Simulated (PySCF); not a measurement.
```xyz
21

C     2.4275    0.3441    0.1299
C     1.0439    0.7938   -0.0094
C    -0.0359   -0.3532    0.1720
C     0.1790   -1.0287    1.5277
N     0.0618   -1.3706   -0.8494
C    -1.4499    0.2549    0.1449
C    -1.8479    0.9643   -1.1454
H     2.9242    0.3681    1.0797
H     2.9361   -0.1282   -0.6896
H     0.8851    1.2089   -1.0085
H     0.8128    1.5568    0.7361
H    -0.5401   -1.8345    1.6510
H     1.1815   -1.4460    1.5857
H     0.0531   -0.3137    2.3361
H     0.9492   -1.8554   -0.7847
H    -0.0155   -0.9701   -1.7765
H    -1.5377    0.9572    0.9763
H    -2.1530   -0.5620    0.3202
H    -2.8726    1.3200   -1.0604
H    -1.2115    1.8240   -1.3413
H    -1.7989    0.2874   -1.9948
```

Geometry: GFN2-xTB.

Theory: PySCF, UKS B3LYP, pcH-1 on C H N, non-relativistic, mean-field spin-orbit, GIAO.

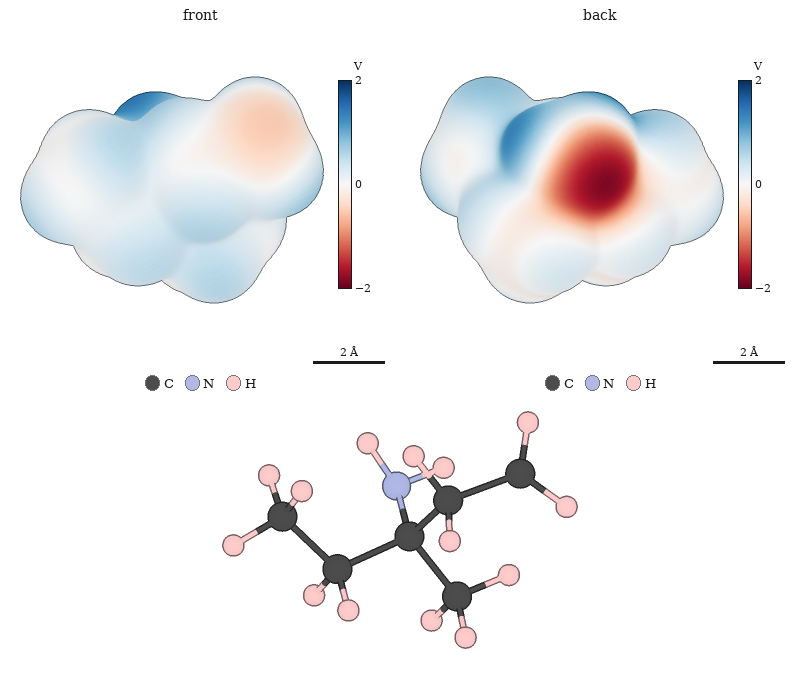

C$_{6}$H$_{14}$N (SMILES [CH2]C[C@](C)(N)CC) (doublet). The electrostatic potential painted on the density surface at 0.002 e/bohr³, seen from the front and from behind; the colour scale runs from red (negative) to blue (positive). The bare structure is drawn below in the same view.

Q: Where is the surface potential most negative and most positive?

A: The most negative region (about −1.8 V, or −42 kcal/mol for a unit charge) lies over N5, the most positive (about +1.3 V, or +30 kcal/mol for a unit charge) over H15 and H16. N5 is a likely acceptor of a hydrogen bond.

The PySCF run behind this (21 atoms in its input) needed 75 s on one thread of Arm Neoverse V2, with a peak memory of 1 GiB. The host was shared, so the time is rough.
